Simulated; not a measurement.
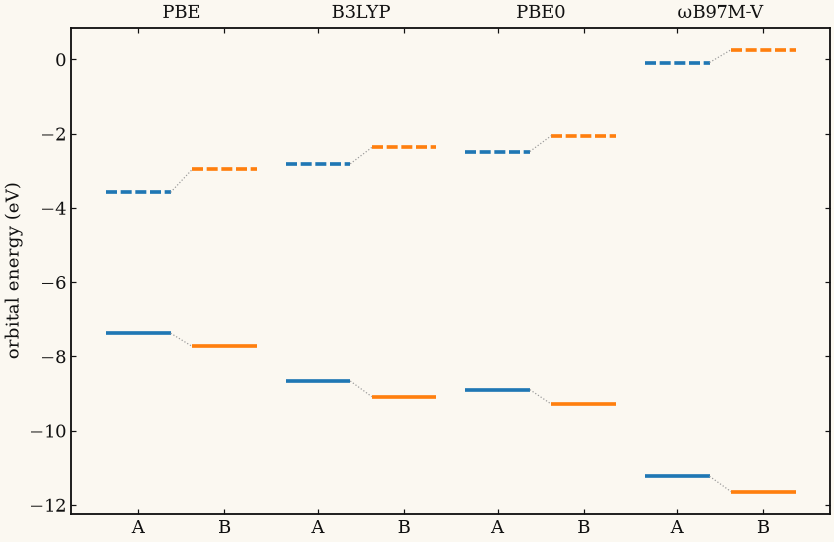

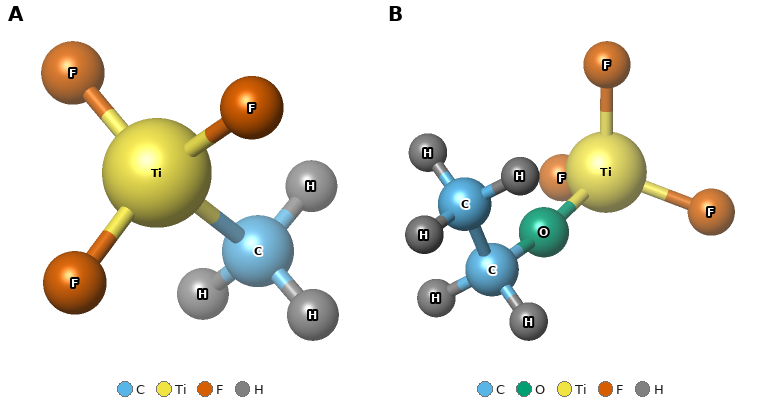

One change: A, CH₃F₃Ti (SMILES [CH3][Ti]([F])([F])[F]), becomes B, C₂H₅F₃OTi (SMILES CC[O][Ti]([F])([F])[F]). CH₃ on Ti is replaced by C₂H₅O (bound through O). HOMO (solid) and LUMO (dashed) computed in def2-TZVPP at PBE0-D4/def2-TZVP geometries, both minima by their frequencies, gas phase. Empty levels above zero depend strongly on the basis.

> What does the change do to HOMO and LUMO?

PBE: the HOMO falls by 0.36 eV, the LUMO rises by 0.62 eV, and the separation goes from 3.79 to 4.77 eV. B3LYP: the HOMO falls by 0.42 eV, the LUMO rises by 0.44 eV, and the separation goes from 5.85 to 6.71 eV. PBE0: the HOMO falls by 0.39 eV, the LUMO rises by 0.43 eV, and the separation goes from 6.41 to 7.23 eV. ωB97M-V: the HOMO falls by 0.42 eV, the LUMO rises by 0.34 eV, and the separation goes from 11.14 to 11.90 eV.

> Do the functionals agree on the effect?

They agree on the direction for both levels; the HOMO shift lies between −0.42 and −0.36 eV and the LUMO shift between 0.34 and 0.62 eV, while the separations themselves differ by up to 7.4 eV between functionals.

Known limits of this run: one conformer of each flexible molecule.
